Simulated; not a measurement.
# Hf2CO2 (MXene monolayer): G0W0 under other settings

Aim: change settings of a G0W0 run on Hf2CO2 (MXene monolayer) and see what moves.

Calculated with an electronic-structure code; G0W0 on PBE, plane waves, PAW; PAW set soft_1.

### Step 1. Starting point

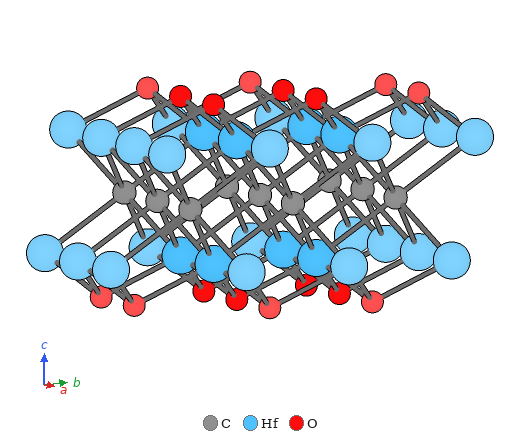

Start, viewed from the side, with the c axis up; carbon grey, hafnium blue, oxygen red. 2×2×1 cells are drawn. Some periodic images of atoms are drawn too.

The cell holds 5 atoms: 1 C, 2 Hf and 2 O. Cell: a = 3.275 Å, b = 3.275 Å, c = 32.500 Å, α = 90.0°, β = 90.0°, γ = 120.0°. It derives from C1Hf2O2. Vacuum lies along c.

The structure was relaxed with PBE. The runs that relaxed it are not among those shown. Spin-orbit coupling is left out unless a step names it. The Coulomb interaction is cut off across the vacuum.

### Step 2. The base run: 6×6×1 mesh, 206 empty bands, screening to 45 eV, PAW set soft_1 files

G0W0 replaces the xc potential by the self-energy, built once from these orbitals. Only a window of levels is corrected, while the sums run over the empty bands that the input names. This step takes PAW set soft_1 files.

The input, input.yaml:

```yaml
crystal:
  lattice:
    - [3.2745660404, 0.0, 0.0]
    - [-1.6372830202, 2.8358573773, 0.0]
    - [0.0, 0.0, 32.5]
  atoms:
    - { symbol: C, position: [0.0, 0.0, 0.5] }
    - { symbol: Hf, position: [0.3333333333, 0.6666666667, 0.5424288246] }
    - { symbol: Hf, position: [0.6666666667, 0.3333333333, 0.4575711754] }
    - { symbol: O, position: [0.6666666667, 0.3333333333, 0.5711778524] }
    - { symbol: O, position: [0.3333333333, 0.6666666667, 0.4288221476] }
  periodic: [true, true, false]
kpoints:
  mp_grid: { grid: [6, 6, 1] }
hamiltonian:
  xc: pbe
  pseudopotentials: { kind: paw, paw: { folder: soft_1 } }
scf:
  occupations: { method: fixed }
gw:
  n_empty_bands: 206
  ecut_chi: 45.0
  qp_bands: [v2, c2]
  qp_kpoints: band_edges
  screening: { model: contour_deformation }
```

The run is started by

```
> dft run input.yaml --threads 2 --pin off --max-ram 73728MiB --backend cuda --events-out ev --progress --plain --runs-dir out --devices 1 --max-vram 13GiB
```

Numbers of over 12 decimals in the logs are rounded to 6 here.

The program printed:

```text
GPUs: using 1 of 1 available (devices: 1).
Engine: dft, x86_64-unknown-linux-gnu
Pseudopotentials: kind: paw
Pseudopotential: C, paw, valence charge 4, recommended cutoff 420 eV (normal), soft_1/C.paw
Pseudopotential: Hf, paw, valence charge 26, recommended cutoff 420 eV (normal), soft_1/Hf.paw
Pseudopotential: O, paw, valence charge 6, recommended cutoff 420 eV (normal), soft_1/O.paw
Functional definition: PBE
  parameter kappa = 0.804
  parameter beta = 0.066725
  exchange = pbe_x(kappa = kappa, mu = beta*pi^2/3)
  correlation = pbe_c(beta = beta)
device memory: the entry about to start is reckoned to put 2.8 GiB on a device that reports 47.7 GiB free (of which the cap on the GPU budget leaves the run 13.0 GiB)
GPU FFT provider: cuFFT
GPU libraries: cuBLAS 13.8.2, cuFFT 12.4.0, cuSOLVER 12.3.4
Crystal: 5 atoms, lattice volume = 301.802 Å³
Basis set: ecut = 420 eV, 6049 PW (Γ)
Bands: 41, of which v1, the nominal top of the filled ones, is band 34 counted from 1 (33 counted from 0)
Symmetry: 12 space group operations
Space group: P-3m1 (ITA 164), of the structure as read, at distance tolerance 6.7e-5 Å
k-points: 7 of 36
Non-local potential: C, projectors of the file, l = 0: 2, l = 1: 2, l = 2: 1
Non-local potential: Hf, projectors of the file, l = 0: 3, l = 1: 2, l = 2: 2, l = 3: 3
Non-local potential: O, projectors of the file, l = 0: 2, l = 1: 2, l = 2: 1
PAW form: soft (Blöchl's): semilocal exchange-correlation on the pseudo side does not see the compensation charge
PAW one-centre angular grid: C, 110 points (default); XC on 64 Gauss nodes
PAW one-centre angular grid: Hf, 590 points (default); XC on 64 Gauss nodes
PAW one-centre angular grid: O, 110 points (default); XC on 64 Gauss nodes
Initial density: superposition of atomic densities (neutral atoms: chi_scale 0, normalization atom)
Initial wavefunctions: pseudopotential atomic-orbital guess
GPU buffer pool allocated for 129600 grid points (all kernels)
GPU transforms: local potential and band sums: pruned to the plane-wave sphere, on 24×24×225
Functional: x = pbe(κ = 0.804, μ = 0.219515), c = pbe(β = 0.066725)
SCF iter   1: F=—  HF=-32843.032655 eV  |F-HF|=—  |Δ(HF+E_count)|=         —  Δρ=7.94e-2  dr2=2.40e1  ethr=3.10e-3  ⟨swp⟩=6.4  Hψ=1381  notcnv=0  defer=33
preconditioner: auto → Resta (q_TF=auto, 2.128 Å⁻¹)  ε∞=2.0  [insulator: Δε(μ)=3.191 eV  Ē_g=17.344 eV  n_scr=22 (ndim 8)  ℏωp=17.1 eV  f_vac=0.761  ε∞_Penn≈2.0  vacuum switching on, ρ_ref=2.2e-2 e/Å³]
SCF iter   2: F=—  HF=-32837.396672 eV  |F-HF|=—  |Δ(HF+E_count)|=    5.64e0  Δρ=4.19e-2  dr2=3.51e0  ethr=3.10e-3  ⟨swp⟩=5.0  Hψ=933  notcnv=0  defer=30
SCF iter   3: F=—  HF=-32836.650195 eV  |F-HF|=—  |Δ(HF+E_count)|=   7.46e-1  Δρ=1.23e-2  dr2=4.19e-1  ethr=3.10e-3  ⟨swp⟩=2.7  Hψ=592  notcnv=0  defer=31
[...]
E_nonlocal   = 253.077326
  E_hartree    = 147187.466887
  E_xc         = -723.006935
  E_vxc        = -749.999143  (∫ρ·V_xc dr)
  E_paw        = -15823.615297  (= ΣΔE_a)
  E_vpaw       = -219.138690  (= ΣTr[D̂ρ^β])
  E_aug_tail   = 0.001622  (compensation charges beyond the density's cutoff)
  E_ewald      = 131389.880616
  E_smearing   = -0.000000  (= −TS)
  E_closure    = -0.000000  (closes the sum)
  Σ components = -32836.587471   (vs F -32836.587471, Δ=0.00e0)
--- Band table (eV; the first three rows and the last of 7) ---
  k-point 0: bands = [... 30 lower, -9.5723, -6.7092, -5.3226, -5.3226, -3.0910, -3.0910, -2.7400, -1.4363 (-1.4363°), ... 3 higher]
  k-point 1: bands = [... 30 lower, -9.2209, -7.0099, -6.3409, -6.0279, -3.5275, -2.2008, -2.1888, -1.3577 (-1.3577°), ... 3 higher]
  k-point 2: bands = [... 30 lower, -9.3330, -8.0071, -6.7662, -6.5035, -4.0980, -1.7335, -1.1425, -0.8871, ... 3 higher]
  k-point 6: bands = [... 30 lower, -9.2137, -7.7899, -7.7475, -7.7475, -2.7628, -1.7788, -1.7788, -0.8610, ... 3 higher]
  ° read free of the cell's end (the report's vacuum.weakly_bound_levels)
--- G₀W₀: contour deformation, 7 samples at zero and on the imaginary axis and 2 off it, 36 q-points, 206 empty bands' worth ---
  eigenvalues of the whole cell's RPA ε∞ on this k-mesh (on a slab, of 1 + 4πα/V) = 1.1660, 3.4677, 3.4677; static W/v taken at q = 0 is 0.492114
  gw.qp_kpoints: band_edges: 6 of 7 stored k-points solved, in 1 pass; an edge of the gap read off the rows below is read off those points alone
    valence top: of the k-points left out ik 5 came nearest to being solved in a further pass, in band 34 (counted from 1, as in the quasiparticle table): it holds the edge there only if its correction is more favourable than any solved in that band by at least 1.735 eV; those differ by 0.270 eV
    conduction bottom: of the k-points left out ik 5 came nearest to being solved in a further pass, in band 35 (counted from 1, as in the quasiparticle table): it holds the edge there only if its correction is more favourable than any solved in that band by at least 0.932 eV; those differ by 0.189 eV
    ik  band        ε_KS         Σx   Σc(E_QP)       V_xc       Z   E_QP_lin       E_QP  E_QP is
     0    33     -5.3226   -19.7724     2.1788   -17.6631  0.7453    -5.2532    -5.2530  root
     0    34     -5.3226   -19.7724     2.1788   -17.6631  0.7453    -5.2532    -5.2530  root
     0    35     -3.0910   -11.6040    -4.2286   -16.8285  0.7571    -2.0563    -2.0951  root
     0    36     -3.0910   -11.6040    -4.2286   -16.8285  0.7571    -2.0563    -2.0951  root
     1    33     -6.3409   -21.4387     3.0747   -18.2229  0.7347    -6.4824    -6.4818  root
     1    34     -6.0279   -18.8279     2.0341   -16.7990  0.7428    -6.0228    -6.0228  root
     1    35     -3.5275   -11.8367    -3.7960   -16.5429  0.7579    -2.5878    -2.6173  root
     1    36     -2.2008   -12.1054    -4.4165   -17.5700  0.7426    -1.1046    -1.1526  root
[...]
6    33     -7.7475   -21.8294     3.6927   -17.9362  0.7120    -7.9493    -7.9480  root
     6    34     -7.7475   -21.8294     3.6927   -17.9362  0.7120    -7.9493    -7.9480  root
     6    35     -2.7628   -11.9952    -4.2784   -17.3021  0.7492    -1.6888    -1.7343  root
     6    36     -1.7788   -10.8199    -4.6874   -16.5027  0.7403    -0.7399    -0.7833  root
[key lines of the parts left out:]
SCF converged after 10 iterations
Free energy (F): -32836.587471 eV
Fermi energy:    -5.322554 eV
```

The job ended after 9.5 s (1 × NVIDIA H100 80GB HBM3 (shared by 6 runs) with 2 threads of AMD EPYC 7R13 (Zen 3), shared host; peak memory 1.4 GiB).

Reading the cycles: dr2 is the Hartree energy of the density residual (eV), the measure of convergence; HF is the Harris–Foulkes estimate of the energy, which meets the free energy F at convergence.

Numbers from this step:

- bands summed: 240
- plane waves in the screening matrix: 197
- q-points in the mesh: 36
- G0W0 gap on the mesh: 1.749 eV
- k of the valence top: 0, 0, 0
- k of the conduction bottom: 0, -0.5, 0
- starting gap on the mesh: 0.9794 eV
- Z at the valence top: 0.7453
- Z at the conduction bottom: 0.7575
- least direct G0W0 gap on the computed points: 3.031 eV

The gap on the mesh goes from 0.98 eV to 1.75 eV, a correction of +0.77 eV. Between the two edge states, bare exchange in place of the xc potential would open the gap by 5.99 eV, and correlation takes back 5.22 eV.

### Step 3. Variant: taller cell

The cell differs from the one that the last finished run ended in (c 32.500 → 44.500 Å).

The input, input.yaml:

```yaml
crystal:
  lattice:
    - [3.2745660404, 0.0, 0.0]
    - [-1.6372830202, 2.8358573773, 0.0]
    - [0.0, 0.0, 44.5]
  atoms:
    - { symbol: C, position: [0.0, 0.0, 0.5] }
    - { symbol: Hf, position: [0.3333333333, 0.6666666667, 0.5309873438] }
    - { symbol: Hf, position: [0.6666666667, 0.3333333333, 0.4690126562] }
    - { symbol: O, position: [0.6666666667, 0.3333333333, 0.5519838248] }
    - { symbol: O, position: [0.3333333333, 0.6666666667, 0.4480161752] }
  periodic: [true, true, false]
kpoints:
  mp_grid: { grid: [6, 6, 1] }
hamiltonian:
  xc: pbe
  pseudopotentials: { kind: paw, paw: { folder: soft_1 } }
scf:
  occupations: { method: fixed }
gw:
  n_empty_bands: 283
  ecut_chi: 45.0
  qp_bands: [v2, c2]
  qp_kpoints: band_edges
  screening: { model: contour_deformation }
```

The program printed:

```text
GPUs: using 1 of 1 available (devices: 1).
[...]
GPU FFT provider: cuFFT
GPU libraries: cuBLAS 13.8.2, cuFFT 12.4.0, cuSOLVER 12.3.4
Crystal: 5 atoms, lattice volume = 413.236 Å³
Basis set: ecut = 420 eV, 8225 PW (Γ)
Bands: 41, of which v1, the nominal top of the filled ones, is band 34 counted from 1 (33 counted from 0)
Symmetry: 12 space group operations
[...]
k-points: 7 of 36
[...]
GPU buffer pool allocated for 172800 grid points (all kernels)
[...]
SCF iter   1: F=—  HF=-32843.030757 eV  |F-HF|=—  |Δ(HF+E_count)|=         —  Δρ=6.79e-2  dr2=2.40e1  ethr=3.10e-3  ⟨swp⟩=6.6  Hψ=1366  notcnv=0  defer=32
[...]
SCF iter  11: F=-32836.587361 eV  HF=-32836.587361 eV  |F-HF|=4.05e-9  |Δ(HF+E_count)|=   5.68e-9  Δρ=1.68e-6  dr2=6.16e-9  ethr=1.47e-10  ⟨swp⟩=22.9  Hψ=2365  notcnv=0
SCF 1 converged in 11 iterations: F = -32836.587361 eV  dr2 = 6.16e-9
[...]
NSCF: frozen V_eff on 7 k-points
[...]
G₀W₀ screening: q 1/7
[... further progress lines ...]
SCF converged after 11 iterations
Free energy (F): -32836.587361 eV
[...]
Internal energy: -32836.587361 eV  (E = F + TS)
E sigma→0 (E₀):  -32836.587361 eV
Fermi energy:    -5.322550 eV
[...]
--- Band table (eV; the first three rows and the last of 7) ---
  k-point 0: bands = [... 30 lower, -9.5722, -6.7091, -5.3226, -5.3226, -3.0910, -3.0910, -2.7400, -1.4363 (-1.4363°), ... 3 higher]
  k-point 1: bands = [... 30 lower, -9.2209, -7.0099, -6.3409, -6.0280, -3.5275, -2.2008, -2.1888, -1.3576 (-1.3576°), ... 3 higher]
  k-point 2: bands = [... 30 lower, -9.3330, -8.0072, -6.7662, -6.5036, -4.0980, -1.7335, -1.1425, -0.8871, ... 3 higher]
  k-point 6: bands = [... 30 lower, -9.2136, -7.7900, -7.7475, -7.7475, -2.7627, -1.7788, -1.7788, -0.8609, ... 3 higher]
  ° read free of the cell's end (the report's vacuum.weakly_bound_levels)
[...]
0    33     -5.3226   -19.7723     2.1765   -17.6629  0.7452    -5.2555    -5.2554  root
     0    34     -5.3226   -19.7723     2.1765   -17.6629  0.7452    -5.2555    -5.2554  root
     0    35     -3.0910   -11.6040    -4.2331   -16.8286  0.7571    -2.0611    -2.0996  root
     0    36     -3.0910   -11.6040    -4.2331   -16.8286  0.7571    -2.0611    -2.0996  root
     1    33     -6.3409   -21.4388     3.0722   -18.2230  0.7347    -6.4850    -6.4845  root
     1    34     -6.0280   -18.8280     2.0314   -16.7990  0.7428    -6.0255    -6.0255  root
     1    35     -3.5275   -11.8367    -3.8001   -16.5430  0.7578    -2.5921    -2.6213  root
     1    36     -2.2008   -12.1054    -4.4209   -17.5701  0.7426    -1.1095    -1.1570  root
[...]
6    33     -7.7475   -21.8295     3.6899   -17.9362  0.7120    -7.9523    -7.9509  root
     6    34     -7.7475   -21.8295     3.6899   -17.9362  0.7120    -7.9523    -7.9509  root
     6    35     -2.7627   -11.9952    -4.2829   -17.3021  0.7492    -1.6936    -1.7387  root
     6    36     -1.7788   -10.8199    -4.6905   -16.5027  0.7403    -0.7433    -0.7865  root
```

Elapsed: 16 s, on 1 × NVIDIA H100 80GB HBM3 (shared by 6 runs) with 2 threads; peak memory 1.6 GiB.

The G0W0 gap on the mesh is 1.748 eV.

Against the base:

| setting | base | variant |
| --- | --- | --- |
| empty bands | 206 | 283 |
| cell height (Å) | 32.5 | 44.5 |

| quantity | variant | base |
| --- | --- | --- |
| starting gap on the mesh | 0.979 | 0.979 |
| G0W0 gap on the mesh | 1.748 | 1.749 |
| least direct G0W0 gap on the computed points | 3.030 | 3.031 |
| Z at the valence top | 0.745 | 0.745 |
| Z at the conduction bottom | 0.757 | 0.757 |

### Step 4. Results

| Quantity | Value |
| --- | --- |
| base | 1.75 eV, 9.5 s |
| taller cell | 1.75 eV, 16 s |

In words: Taller cell: the gap moves by −0.001 eV. The variant differs from the base in empty bands and cell height together, so the change can't be laid to one of them. All runs here use a coarse mesh and modest cutoffs; they test settings and are not final values. The mesh in the plane is coarse for a sheet; gap and any exciton binding can still move on denser ones. The many-body steps are scalar-relativistic: spin-orbit coupling is not in them.

[Paths, hosts, dates, memory and timing lines, banners, echoed tables and standing remarks are left out of the program output.]

[Logs are printed without paths, hosts, clocks, repeated set-up lines and the standing remarks that a program may print on its own settings, such as how far it seeks lower states.]

[Runs of the session that timed out or met a known fault of the program may be left out.]

[Cells called generated may have been cut or substituted from an entry of the Crystallography Open Database or the Materials Project.]

[Hosts, paths, dates, database ids (printed as entryN), source tags and the programs' standing remarks are cut or masked in the printed files.]
